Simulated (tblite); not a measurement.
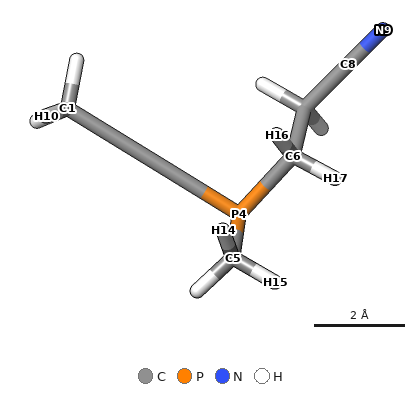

The input geometry (stick view, seen at a tilt; atoms are numbered from 1 in the order of the input). Bond lengths as drawn: C–C 1.18 to 1.52 Å, C–H 1.09 to 1.11 Å, C–N 1.16 Å and C–P 1.83 to 1.86 Å.

Run report: C$_{7}$H$_{10}$NP, geometry relaxation (part 1 of 4)

System: C$_{7}$H$_{10}$NP, SMILES CC#CP(C)CCC#N.
Method: GFN2-xTB geometry optimisation, gas phase (tblite 0.8.0).

It belongs to a series of runs on one base structure; here: C2H5 replaced by C2H4CN.

Log:
```
step      E/eV     max force
  0    -691.50402    4.208
  1    -691.24888    8.162
  2    -691.62778    1.739
  3    -691.49943    5.332
  4    -691.66338    0.325
  5    -691.67010    0.265
  6    -691.68743    0.258
  7    -691.69204    0.249
  8    -691.69978    0.137
  9    -691.70161    0.114
 10    -691.70308    0.088
 11    -691.70385    0.068
 12    -691.70445    0.054
 13    -691.70481    0.044
 14    -691.70509    0.042
 15    -691.70534    0.032
 16    -691.70565    0.043
 17    -691.70600    0.046
 18    -691.70636    0.048
 19    -691.70665    0.037
 20    -691.70685    0.029
 21    -691.70697    0.024
 22    -691.70704    0.019
 23    -691.70709    0.016
 24    -691.70715    0.018
 25    -691.70722    0.019
 26    -691.70729    0.020
 27    -691.70737    0.021
 28    -691.70744    0.025
 29    -691.70754    0.030
 30    -691.70769    0.040
 31    -691.70788    0.045
 32    -691.70806    0.037
 33    -691.70821    0.027
 34    -691.70834    0.030
 35    -691.70847    0.039
 36    -691.70861    0.043
 37    -691.70875    0.035
 38    -691.70886    0.028
 39    -691.70897    0.033
 40    -691.70909    0.040
 41    -691.70921    0.035
 42    -691.70930    0.022
 43    -691.70937    0.021
 44    -691.70943    0.026
 45    -691.70952    0.035
 46    -691.70962    0.032
 47    -691.70971    0.019
 48    -691.70978    0.018
 49    -691.70984    0.023
 50    -691.70989    0.025
 51    -691.70993    0.018
 52    -691.70997    0.013
 53    -691.71000    0.012
 54    -691.71003    0.016
 55    -691.71009    0.019
 56    -691.71017    0.021
 57    -691.71026    0.028
 58    -691.71035    0.028
 59    -691.71046    0.029
 60    -691.71060    0.034
 61    -691.71076    0.036
 62    -691.71089    0.025
 63    -691.71098    0.025
 64    -691.71107    0.025
 65    -691.71117    0.027
 66    -691.71128    0.028
 67    -691.71136    0.028
 68    -691.71143    0.023
 69    -691.71149    0.023
 70    -691.71155    0.020
 71    -691.71160    0.017
 72    -691.71164    0.016
 73    -691.71167    0.020
 74    -691.71171    0.016
 75    -691.71174    0.015
 76    -691.71177    0.014
 77    -691.71179    0.014
 78    -691.71181    0.013
 79    -691.71183    0.008
```

Trajectory as extended XYZ (Å, eV, eV/Å), 42 of the 80 frames kept, from step=0 to step=79:
```
19
Properties=species:S:1:pos:R:3:forces:R:3 step=0 energy=-691.50402
C     3.2548   -1.2914    0.7391   -0.7830   0.2300  -0.1640
C     2.0843   -0.7354    0.0232    3.0010  -1.4540   1.8210
C     1.1513   -0.2939   -0.5473   -3.3810   1.7610  -1.7820
P    -0.3092    0.3984   -1.4455    1.0470  -1.1770   0.0590
C     0.1526    2.1674   -1.4367   -0.0730   0.7730   0.0080
C    -1.5473    0.4049   -0.0575    0.2730   0.5040   0.7120
C    -2.0589   -0.9904    0.2681   -0.5450  -0.2670   0.6000
C    -3.0543   -0.9265    1.3489   -0.7070  -0.1080   0.6010
N    -3.8463   -0.8766    2.1929    1.3850  -0.0240  -1.4320
H     3.8834   -0.4876    1.1219   -0.0690   0.0390  -0.0930
H     2.9256   -1.9002    1.5893   -0.0580   0.1390  -0.1890
H     3.8417   -1.9215    0.0773   -0.0050   0.0130  -0.1310
H     0.9993    2.3410   -2.1007   -0.0250  -0.1370  -0.0500
H     0.4298    2.5238   -0.4481    0.0060  -0.0180   0.1900
H    -0.6860    2.7840   -1.8023    0.2150  -0.3170   0.0910
H    -1.1026    0.8665    0.8498   -0.0980  -0.2000  -0.2930
H    -2.3788    1.0499   -0.3534   -0.0640  -0.0100  -0.1290
H    -2.5109   -1.4578   -0.6171   -0.0680   0.1140   0.1440
H    -1.2384   -1.6452    0.5908   -0.0520   0.1370   0.0370
19
Properties=species:S:1:pos:R:3:forces:R:3 step=2 energy=-691.62778
C     3.2467   -1.2898    0.7390   -0.1580   0.0740  -0.1360
C     2.0972   -0.7422    0.0309   -1.3360   0.5960  -0.8000
C     1.1265   -0.2788   -0.5567    1.0610  -0.3520   0.9000
P    -0.2917    0.3777   -1.4455    0.3600  -0.3520   0.0450
C     0.1519    2.1807   -1.4364    0.1120   0.0080   0.0600
C    -1.5435    0.4128   -0.0452   -0.0340  -0.0570   0.0520
C    -2.0694   -0.9944    0.2800    0.1100   0.0170  -0.0380
C    -3.0487   -0.9302    1.3397   -1.0310  -0.0740   1.0010
N    -3.8376   -0.8758    2.1845    1.2030  -0.0230  -1.2560
H     3.8821   -0.4871    1.1202   -0.0920   0.0040  -0.0840
H     2.9244   -1.8978    1.5861   -0.1000   0.0430  -0.0510
H     3.8416   -1.9211    0.0751   -0.0790   0.0760  -0.0290
H     0.9989    2.3385   -2.1018    0.0060  -0.0550  -0.0460
H     0.4299    2.5234   -0.4442    0.0010   0.0000   0.1550
H    -0.6827    2.7782   -1.8009   -0.0490  -0.1080  -0.0130
H    -1.1037    0.8633    0.8455    0.0940   0.0210   0.1090
H    -2.3796    1.0496   -0.3559    0.0550  -0.0310  -0.0820
H    -2.5124   -1.4553   -0.6138   -0.0650   0.1230   0.1460
H    -1.2397   -1.6424    0.5918   -0.0560   0.0910   0.0680
19
Properties=species:S:1:pos:R:3:forces:R:3 step=4 energy=-691.66338
C     3.2418   -1.2877    0.7356   -0.1690   0.0700  -0.1120
C     2.0893   -0.7393    0.0263   -0.0490  -0.0090  -0.0160
C     1.1300   -0.2772   -0.5493   -0.0530   0.1710   0.2140
P    -0.2838    0.3703   -1.4441    0.2130  -0.1700   0.0730
C     0.1539    2.1810   -1.4352    0.0670  -0.0780   0.0600
C    -1.5437    0.4119   -0.0437    0.0490  -0.0370   0.0210
C    -2.0689   -0.9941    0.2811    0.0690   0.0280  -0.0230
C    -3.0507   -0.9330    1.3397   -0.0670  -0.1020   0.0050
N    -3.8302   -0.8750    2.1773    0.2310   0.0300  -0.2270
H     3.8800   -0.4869    1.1183   -0.1250   0.0060  -0.1010
H     2.9223   -1.8967    1.5848   -0.1090   0.0710  -0.0930
H     3.8398   -1.9195    0.0744   -0.1090   0.0870  -0.0400
H     0.9990    2.3374   -2.1027    0.0190  -0.0370  -0.0340
H     0.4299    2.5234   -0.4411   -0.0020  -0.0110   0.1060
H    -0.6834    2.7757   -1.8011   -0.0190  -0.1360   0.0060
H    -1.1020    0.8635    0.8473    0.0660   0.0030   0.0650
H    -2.3786    1.0489   -0.3576    0.0720  -0.0340  -0.0780
H    -2.5138   -1.4528   -0.6109   -0.0670   0.0950   0.0980
H    -1.2408   -1.6406    0.5933   -0.0180   0.0520   0.0760
19
Properties=species:S:1:pos:R:3:forces:R:3 step=6 energy=-691.68743
C     3.2276   -1.2822    0.7266    0.0900  -0.0500   0.0590
C     2.0839   -0.7398    0.0244   -0.0100  -0.0030   0.0130
C     1.1239   -0.2594   -0.5273   -0.0110   0.0970   0.1740
P    -0.2650    0.3549   -1.4374   -0.1890   0.1760  -0.0070
C     0.1603    2.1741   -1.4294    0.0120  -0.0770   0.0130
C    -1.5375    0.4100   -0.0411    0.1080   0.0470  -0.0380
C    -2.0629   -0.9918    0.2802    0.0720  -0.0050  -0.0440
C    -3.0456   -0.9432    1.3282    0.0670   0.0410  -0.0200
N    -3.8184   -0.8715    2.1665   -0.0990   0.0050   0.0920
H     3.8672   -0.4854    1.1080   -0.0730   0.0870  -0.0530
H     2.9106   -1.8896    1.5753   -0.1170   0.0160  -0.0280
H     3.8287   -1.9110    0.0694   -0.0710   0.0140  -0.1010
H     1.0006    2.3334   -2.1053   -0.0030  -0.0250   0.0530
H     0.4296    2.5217   -0.4314   -0.0050  -0.0570  -0.0370
H    -0.6842    2.7604   -1.7998    0.0390  -0.1680   0.0450
H    -1.0958    0.8631    0.8526    0.0140  -0.0220  -0.0220
H    -2.3705    1.0452   -0.3657    0.1060  -0.0300  -0.0450
H    -2.5207   -1.4437   -0.6025   -0.0210   0.0000  -0.0890
H    -1.2416   -1.6360    0.6010    0.0910  -0.0470   0.0330
19
Properties=species:S:1:pos:R:3:forces:R:3 step=8 energy=-691.69978
C     3.2225   -1.2811    0.7233    0.0260  -0.0100   0.0200
C     2.0799   -0.7406    0.0245   -0.0510   0.0380  -0.0060
C     1.1171   -0.2391   -0.5002   -0.0500   0.0320   0.0330
P    -0.2633    0.3553   -1.4328   -0.0410   0.0420   0.0000
C     0.1658    2.1640   -1.4244   -0.0080   0.0140  -0.0110
C    -1.5264    0.4110   -0.0417   -0.0140  -0.0160   0.0080
C    -2.0540   -0.9910    0.2768   -0.0170  -0.0440   0.0240
C    -3.0405   -0.9463    1.3229    0.0560   0.1170   0.0430
N    -3.8134   -0.8690    2.1613   -0.0690  -0.0190   0.0470
H     3.8536   -0.4774    1.0973    0.0150   0.0860   0.0130
H     2.8939   -1.8840    1.5675   -0.0450  -0.0430   0.0450
H     3.8161   -1.9046    0.0581   -0.0040  -0.0430  -0.0800
H     1.0018    2.3286   -2.1031    0.0260  -0.0270   0.0570
H     0.4292    2.5162   -0.4269    0.0150  -0.0540  -0.0300
H    -0.6828    2.7379   -1.7959   -0.0270  -0.0490   0.0110
H    -1.0900    0.8617    0.8552    0.0160   0.0020  -0.0260
H    -2.3574    1.0409   -0.3746    0.0310   0.0300  -0.0110
H    -2.5261   -1.4372   -0.6029    0.0870  -0.0170  -0.0790
H    -1.2357   -1.6361    0.6082    0.0550  -0.0390  -0.0570
19
Properties=species:S:1:pos:R:3:forces:R:3 step=10 energy=-691.70308
C     3.2224   -1.2812    0.7234   -0.0430   0.0240  -0.0220
C     2.0771   -0.7392    0.0250   -0.0130   0.0220   0.0200
C     1.1125   -0.2322   -0.4915   -0.0280  -0.0050  -0.0010
P    -0.2656    0.3579   -1.4317    0.0410  -0.0600   0.0030
C     0.1667    2.1618   -1.4237   -0.0140   0.0080  -0.0070
C    -1.5243    0.4104   -0.0416   -0.0370  -0.0240   0.0130
C    -2.0521   -0.9929    0.2768   -0.0060  -0.0030   0.0200
C    -3.0376   -0.9408    1.3255    0.0070   0.0440   0.0420
N    -3.8148   -0.8694    2.1613    0.0110  -0.0010  -0.0190
H     3.8505   -0.4711    1.0951   -0.0060  -0.0090   0.0010
H     2.8874   -1.8847    1.5675    0.0190  -0.0040  -0.0070
H     3.8122   -1.9050    0.0512   -0.0290   0.0050   0.0020
H     1.0037    2.3259   -2.0995    0.0360  -0.0170   0.0200
H     0.4300    2.5119   -0.4272    0.0160  -0.0250   0.0200
H    -0.6841    2.7297   -1.7944   -0.0480   0.0180  -0.0130
H    -1.0877    0.8614    0.8544    0.0160   0.0070  -0.0110
H    -2.3524    1.0415   -0.3774   -0.0110   0.0320   0.0070
H    -2.5225   -1.4365   -0.6073    0.0880  -0.0050  -0.0040
H    -1.2312   -1.6383    0.6067    0.0010  -0.0080  -0.0630
19
Properties=species:S:1:pos:R:3:forces:R:3 step=12 energy=-691.70445
C     3.2204   -1.2801    0.7227   -0.0200   0.0110  -0.0030
C     2.0749   -0.7370    0.0263   -0.0010   0.0080   0.0260
C     1.1094   -0.2302   -0.4882    0.0010  -0.0190   0.0070
P    -0.2651    0.3560   -1.4313   -0.0090  -0.0220  -0.0070
C     0.1660    2.1614   -1.4239   -0.0110  -0.0150   0.0000
C    -1.5255    0.4092   -0.0411    0.0080   0.0220  -0.0140
C    -2.0518   -0.9938    0.2781    0.0190   0.0270  -0.0020
C    -3.0353   -0.9359    1.3283   -0.0030  -0.0310  -0.0030
N    -3.8158   -0.8695    2.1614    0.0180   0.0210  -0.0080
H     3.8491   -0.4692    1.0944   -0.0170  -0.0390  -0.0090
H     2.8862   -1.8852    1.5672    0.0290   0.0170  -0.0270
H     3.8089   -1.9048    0.0486   -0.0400   0.0290   0.0220
H     1.0065    2.3238   -2.0966    0.0050  -0.0090   0.0110
H     0.4312    2.5084   -0.4265   -0.0050  -0.0170   0.0110
H    -0.6872    2.7276   -1.7945   -0.0020   0.0130  -0.0040
H    -1.0859    0.8616    0.8531    0.0080   0.0000  -0.0100
H    -2.3512    1.0437   -0.3779   -0.0130   0.0070   0.0170
H    -2.5156   -1.4368   -0.6096    0.0360  -0.0050   0.0180
H    -1.2291   -1.6398    0.6021   -0.0020   0.0020  -0.0250
19
Properties=species:S:1:pos:R:3:forces:R:3 step=13 energy=-691.70481
C     3.2191   -1.2795    0.7222   -0.0040   0.0020   0.0080
C     2.0741   -0.7362    0.0273   -0.0060   0.0060   0.0210
C     1.1084   -0.2300   -0.4869   -0.0040  -0.0160   0.0020
P    -0.2648    0.3547   -1.4313   -0.0270   0.0050  -0.0100
C     0.1656    2.1610   -1.4239   -0.0070  -0.0190   0.0020
C    -1.5257    0.4092   -0.0412    0.0180   0.0300  -0.0170
C    -2.0512   -0.9934    0.2785    0.0210   0.0230  -0.0080
C    -3.0345   -0.9352    1.3289    0.0020  -0.0400  -0.0180
N    -3.8157   -0.8690    2.1612    0.0120   0.0230   0.0020
H     3.8482   -0.4695    1.0939   -0.0050  -0.0230  -0.0030
H     2.8865   -1.8850    1.5663    0.0180   0.0080  -0.0120
H     3.8069   -1.9040    0.0483   -0.0290   0.0200   0.0070
H     1.0075    2.3229   -2.0955   -0.0100  -0.0070   0.0120
H     0.4314    2.5070   -0.4259   -0.0150  -0.0180  -0.0010
H    -0.6882    2.7272   -1.7947    0.0190   0.0050   0.0020
H    -1.0851    0.8617    0.8525    0.0070   0.0020  -0.0090
H    -2.3511    1.0445   -0.3776   -0.0110   0.0010   0.0180
H    -2.5126   -1.4369   -0.6097    0.0140  -0.0060   0.0110
H    -1.2286   -1.6402    0.6002    0.0070   0.0040  -0.0080
19
Properties=species:S:1:pos:R:3:forces:R:3 step=15 energy=-691.70534
C     3.2171   -1.2784    0.7221    0.0060  -0.0030   0.0130
C     2.0724   -0.7346    0.0297   -0.0200   0.0060   0.0100
C     1.1063   -0.2302   -0.4851   -0.0240  -0.0060  -0.0150
P    -0.2657    0.3531   -1.4318   -0.0210   0.0190  -0.0130
C     0.1647    2.1592   -1.4238    0.0020  -0.0110   0.0030
C    -1.5251    0.4108   -0.0420    0.0020   0.0110   0.0000
C    -2.0493   -0.9918    0.2785    0.0110  -0.0060  -0.0090
C    -3.0332   -0.9365    1.3286    0.0110  -0.0190  -0.0220
N    -3.8144   -0.8670    2.1607    0.0130   0.0140   0.0000
H     3.8469   -0.4708    1.0932    0.0210   0.0160   0.0120
H     2.8875   -1.8845    1.5650   -0.0050  -0.0170   0.0270
H     3.8027   -1.9021    0.0477   -0.0020  -0.0060  -0.0280
H     1.0083    2.3213   -2.0933   -0.0140  -0.0050   0.0050
H     0.4308    2.5039   -0.4251   -0.0220  -0.0180  -0.0040
H    -0.6885    2.7267   -1.7947    0.0280  -0.0010   0.0040
H    -1.0834    0.8621    0.8513    0.0110   0.0120  -0.0030
H    -2.3515    1.0457   -0.3764   -0.0090   0.0020   0.0130
H    -2.5080   -1.4373   -0.6094   -0.0110  -0.0020  -0.0080
H    -1.2272   -1.6403    0.5973    0.0240   0.0130   0.0130
19
Properties=species:S:1:pos:R:3:forces:R:3 step=17 energy=-691.70600
C     3.2150   -1.2772    0.7230   -0.0050   0.0010   0.0030
C     2.0685   -0.7320    0.0338   -0.0200   0.0020   0.0060
C     1.1021   -0.2316   -0.4843   -0.0200  -0.0070  -0.0210
P    -0.2690    0.3526   -1.4338    0.0020  -0.0060  -0.0060
C     0.1636    2.1562   -1.4235    0.0100   0.0080   0.0000
C    -1.5245    0.4137   -0.0431   -0.0270  -0.0260   0.0240
C    -2.0460   -0.9904    0.2778   -0.0040  -0.0350  -0.0070
C    -3.0312   -0.9395    1.3271    0.0150   0.0230  -0.0040
N    -3.8114   -0.8634    2.1598    0.0220  -0.0060  -0.0170
H     3.8472   -0.4714    1.0935    0.0190   0.0220   0.0110
H     2.8889   -1.8852    1.5657   -0.0130  -0.0170   0.0310
H     3.7970   -1.8999    0.0449    0.0050  -0.0090  -0.0300
H     1.0083    2.3188   -2.0901    0.0090  -0.0020  -0.0140
H     0.4280    2.4983   -0.4243   -0.0150  -0.0090   0.0190
H    -0.6866    2.7266   -1.7946    0.0040   0.0080  -0.0060
H    -1.0804    0.8637    0.8494    0.0120   0.0170   0.0020
H    -2.3531    1.0476   -0.3735   -0.0070   0.0040   0.0080
H    -2.5028   -1.4381   -0.6098   -0.0200   0.0060  -0.0220
H    -1.2234   -1.6393    0.5945    0.0310   0.0250   0.0240
19
Properties=species:S:1:pos:R:3:forces:R:3 step=19 energy=-691.70665
C     3.2127   -1.2761    0.7244   -0.0120   0.0020  -0.0030
C     2.0631   -0.7291    0.0387   -0.0020  -0.0080   0.0100
C     1.0967   -0.2342   -0.4851    0.0090  -0.0160  -0.0100
P    -0.2729    0.3519   -1.4364    0.0030  -0.0160   0.0090
C     0.1630    2.1536   -1.4232    0.0090   0.0170  -0.0020
C    -1.5254    0.4153   -0.0428   -0.0160  -0.0240   0.0110
C    -2.0426   -0.9910    0.2765   -0.0020  -0.0210  -0.0060
C    -3.0279   -0.9413    1.3250    0.0140   0.0330   0.0090
N    -3.8070   -0.8599    2.1582    0.0120  -0.0140  -0.0110
H     3.8486   -0.4711    1.0945   -0.0140  -0.0100  -0.0070
H     2.8898   -1.8869    1.5681   -0.0020   0.0110  -0.0070
H     3.7911   -1.8980    0.0403   -0.0130   0.0140   0.0040
H     1.0089    2.3161   -2.0877    0.0240   0.0010  -0.0140
H     0.4240    2.4919   -0.4222   -0.0020   0.0010   0.0240
H    -0.6842    2.7273   -1.7949   -0.0120   0.0110  -0.0120
H    -1.0766    0.8664    0.8473   -0.0040  -0.0010  -0.0030
H    -2.3554    1.0496   -0.3696   -0.0030  -0.0080   0.0070
H    -2.4986   -1.4387   -0.6117   -0.0120   0.0050  -0.0180
H    -1.2171   -1.6365    0.5931    0.0210   0.0230   0.0190
19
Properties=species:S:1:pos:R:3:forces:R:3 step=21 energy=-691.70697
C     3.2111   -1.2755    0.7249   -0.0070   0.0000  -0.0010
C     2.0605   -0.7284    0.0414    0.0010  -0.0080   0.0060
C     1.0947   -0.2362   -0.4861    0.0080  -0.0110  -0.0060
P    -0.2745    0.3510   -1.4370   -0.0010   0.0070   0.0060
C     0.1633    2.1534   -1.4232    0.0030   0.0050  -0.0010
C    -1.5266    0.4147   -0.0422    0.0110   0.0030  -0.0130
C    -2.0411   -0.9925    0.2755    0.0060   0.0080  -0.0020
C    -3.0253   -0.9404    1.3242    0.0080   0.0060   0.0050
N    -3.8045   -0.8592    2.1570   -0.0030  -0.0070   0.0070
H     3.8484   -0.4712    1.0946   -0.0200  -0.0100  -0.0090
H     2.8899   -1.8870    1.5689    0.0000   0.0120  -0.0130
H     3.7878   -1.8965    0.0383   -0.0130   0.0120   0.0110
H     1.0104    2.3149   -2.0874    0.0090   0.0020   0.0070
H     0.4220    2.4891   -0.4200    0.0020   0.0030  -0.0010
H    -0.6836    2.7280   -1.7956    0.0030   0.0020  -0.0050
H    -1.0752    0.8674    0.8462   -0.0130  -0.0160  -0.0020
H    -2.3566    1.0499   -0.3675   -0.0030  -0.0150   0.0050
H    -2.4977   -1.4386   -0.6136    0.0030  -0.0020   0.0010
H    -1.2130   -1.6338    0.5939    0.0060   0.0090   0.0050
19
Properties=species:S:1:pos:R:3:forces:R:3 step=23 energy=-691.70709
C     3.2100   -1.2753    0.7250   -0.0040  -0.0010   0.0010
C     2.0595   -0.7285    0.0426   -0.0090  -0.0030  -0.0040
C     1.0944   -0.2374   -0.4868   -0.0060  -0.0010  -0.0080
P    -0.2749    0.3511   -1.4369    0.0040   0.0120  -0.0100
C     0.1637    2.1537   -1.4232    0.0020  -0.0010   0.0010
C    -1.5264    0.4145   -0.0426    0.0070   0.0050  -0.0080
C    -2.0403   -0.9926    0.2751    0.0040   0.0090   0.0040
C    -3.0240   -0.9396    1.3243    0.0020  -0.0040   0.0020
N    -3.8036   -0.8594    2.1569    0.0020  -0.0030   0.0060
H     3.8472   -0.4717    1.0940   -0.0060   0.0100   0.0000
H     2.8898   -1.8864    1.5686   -0.0070  -0.0030   0.0060
H     3.7860   -1.8953    0.0381    0.0000  -0.0050  -0.0040
H     1.0115    2.3146   -2.0869    0.0020   0.0020   0.0130
H     0.4214    2.4884   -0.4193    0.0020   0.0060  -0.0090
H    -0.6832    2.7283   -1.7962    0.0110  -0.0020  -0.0020
H    -1.0754    0.8668    0.8459   -0.0070  -0.0100   0.0050
H    -2.3572    1.0491   -0.3666   -0.0050  -0.0090  -0.0030
H    -2.4972   -1.4387   -0.6141    0.0090  -0.0040   0.0110
H    -1.2112   -1.6323    0.5945    0.0000   0.0030   0.0000
19
Properties=species:S:1:pos:R:3:forces:R:3 step=25 energy=-691.70722
C     3.2084   -1.2751    0.7251   -0.0040  -0.0010   0.0000
C     2.0575   -0.7288    0.0437   -0.0110   0.0000  -0.0110
C     1.0932   -0.2391   -0.4883   -0.0110   0.0070  -0.0070
P    -0.2752    0.3520   -1.4379    0.0010  -0.0010  -0.0190
C     0.1641    2.1537   -1.4231    0.0050   0.0000   0.0020
C    -1.5259    0.4149   -0.0437   -0.0100  -0.0030   0.0070
C    -2.0388   -0.9920    0.2750    0.0000  -0.0050   0.0070
C    -3.0223   -0.9392    1.3247   -0.0010  -0.0060   0.0010
N    -3.8022   -0.8598    2.1572    0.0090  -0.0030   0.0000
H     3.8454   -0.4714    1.0935    0.0000   0.0170   0.0030
H     2.8892   -1.8861    1.5688   -0.0090  -0.0100   0.0140
H     3.7836   -1.8944    0.0375    0.0070  -0.0120  -0.0070
H     1.0131    2.3143   -2.0851    0.0070   0.0040   0.0050
H     0.4208    2.4878   -0.4191    0.0020   0.0100   0.0020
H    -0.6819    2.7287   -1.7971    0.0070   0.0020  -0.0040
H    -1.0761    0.8655    0.8458    0.0040   0.0050   0.0080
H    -2.3584    1.0477   -0.3656   -0.0050   0.0040  -0.0110
H    -2.4955   -1.4392   -0.6138    0.0080  -0.0060   0.0120
H    -1.2090   -1.6304    0.5949    0.0000  -0.0020  -0.0010
```

Cost: the GFN2-xTB geometry optimisation behind this (19 atoms in its input) took 0.52 s of wall time on one thread of Arm Neoverse V2, with a peak memory of 0.18 GiB. The host was shared with other jobs.
